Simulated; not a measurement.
## What a change does: single-point calculation on CH5NOSSi

System: CH5NOSSi.
Method of run 1: RKS PBE0-D4/def2-TZVPP.

The geometry comes from this level: PBE0-D4/def2-TZVP. Text and figures count atoms from 1; the logs count them from 0 in places.

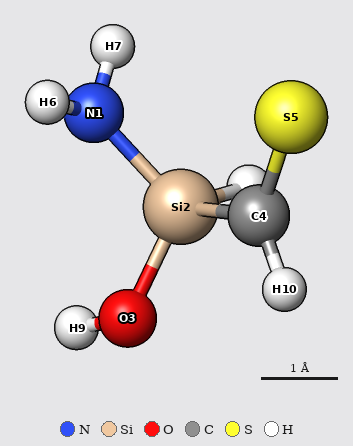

The structure (ball-and-stick view, seen at a tilt; atoms are numbered from 1 in the order of the input).

**The input, run 1**
```yaml
crystal:
  periodic: [false, false, false]
  atoms:
    - {symbol: N, position_ang: [-1.415071, -0.329289, 0.525905]}
    - {symbol: Si, position_ang: [0.181115, -0.448860, -0.058671]}
    - {symbol: O, position_ang: [1.254255, -0.710128, 1.159094]}
    - {symbol: C, position_ang: [0.868266, 1.105825, -0.868587]}
    - {symbol: S, position_ang: [-0.066209, 2.110134, -1.715688]}
    - {symbol: H, position_ang: [-1.695075, 0.458164, 1.089953]}
    - {symbol: H, position_ang: [-2.170249, -0.626602, -0.070796]}
    - {symbol: H, position_ang: [0.161319, -1.541322, -1.066605]}
    - {symbol: H, position_ang: [1.027905, -1.394552, 1.791088]}
    - {symbol: H, position_ang: [1.936844, 1.325328, -0.782591]}
basis:
  gaussian: {orbitals: def2-TZVPP}
hamiltonian: {xc: pbe0, dispersion: d4}
output: {orbitals: {seedname: orbitals}}
```

Command:
```bash
dft run in.yaml --threads 4 --pin off --events-out ev --progress --plain --max-ram 10444MiB
```

Hardware: 4 threads of Arm Neoverse V1, 23 GiB of memory available, shared host.

**Output (run 1)**
```
Functional definition: PBE0
  parameter a = 0.25
  parameter kappa = 0.804
  parameter beta = 0.06672455060314922
  exchange = (1 - a)*pbe_x(kappa = kappa, mu = beta*pi^2/3) + a*exact_x
  correlation = pbe_c(beta = beta)
1387 factors; their error is unknown
mean field evaluation 1: about -23347.5433 eV, gradient 8.3e1 eV
mean field evaluation 2: about -23327.7371 eV, gradient 1.2e2 eV
mean field evaluation 4: about -23360.0332 eV, gradient 1.0e1 eV
mean field evaluation 8: about -23360.2668 eV, gradient 2.2e-1 eV
mean field evaluation 16: about -23360.3016 eV, gradient 1.1e-4 eV
mean field -23360.30164711 eV, -858.4752513502 hartree, gradient 3.5e-5 eV, S^2 0.000000; 0 other end points of the search recorded, 0 dependent functions left out
reference -23360.30167734 eV, -858.4752524612 hartree; 28, 28 occupied and 219, 219 virtual orbitals, 1387 factors
Total energy: -23360.50926821 eV, -858.4828812848 hartree
```

The input of run 2 differs as follows (lines with − go, lines with + come):
```diff
-  gaussian: {orbitals: def2-TZVPP}
+  gaussian: {orbitals: "def2-QZVPP.json"}
```

How does run 2 compare with run 1?

The total energy of run 2 is 20.5 kcal/mol lower, which measures the change of settings and not a stability. The HOMO goes from −6.30 to −6.35 eV. The LUMO goes from −2.64 to −2.69 eV. The basis functions go from 247 to 461. On the same kind of shared host run 2 took about 2.8 times as long.

**Output (run 2)**
```
Functional definition: PBE0
  parameter a = 0.25
  parameter kappa = 0.804
  parameter beta = 0.06672455060314922
  exchange = (1 - a)*pbe_x(kappa = kappa, mu = beta*pi^2/3) + a*exact_x
  correlation = pbe_c(beta = beta)
1591 factors; their error is unknown
mean field evaluation 1: about -23347.1805 eV, gradient 8.7e1 eV
mean field evaluation 2: about -23323.4746 eV, gradient 1.3e2 eV
mean field evaluation 4: about -23360.8982 eV, gradient 1.1e1 eV
mean field evaluation 8: about -23361.1695 eV, gradient 2.9e-1 eV
mean field evaluation 16: about -23361.1888 eV, gradient 1.2e-4 eV
mean field -23361.18876800 eV, -858.5078524414 hartree, gradient 3.3e-5 eV, S^2 0.000000; 0 other end points of the search recorded, 0 dependent functions left out
reference -23361.18880411 eV, -858.5078537685 hartree; 28, 28 occupied and 433, 433 virtual orbitals, 1591 factors
Total energy: -23361.39639498 eV, -858.5154825921 hartree
```

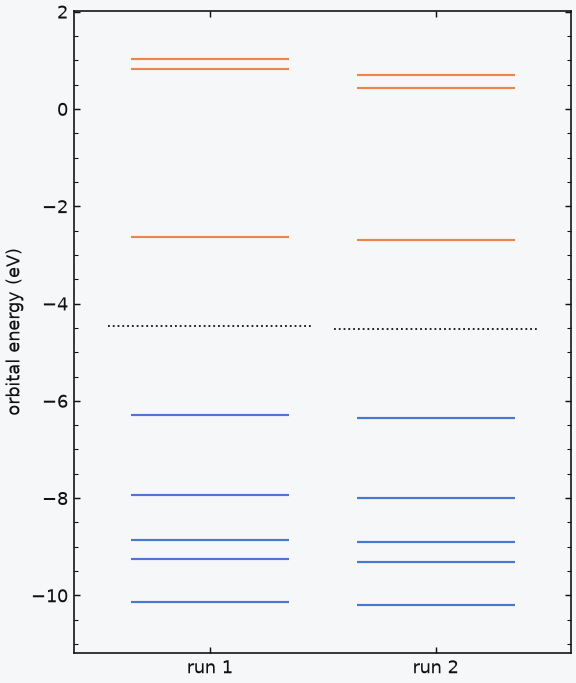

The five highest filled and three lowest empty orbital energies of the two runs; the dotted lines part filled from empty levels. The HOMO–LUMO gap is 3.66 eV in run 1 and 3.66 eV in run 2.

**The two runs side by side**

```tsv
quantity	run 1	run 2
outcome	converged	converged
total energy (hartree)	−858.482881	−858.515483
HOMO (eV)	−6.30	−6.35
LUMO (eV)	−2.64	−2.69
basis functions	247	461
wall time (shared host)	2.9 s	8 s
```
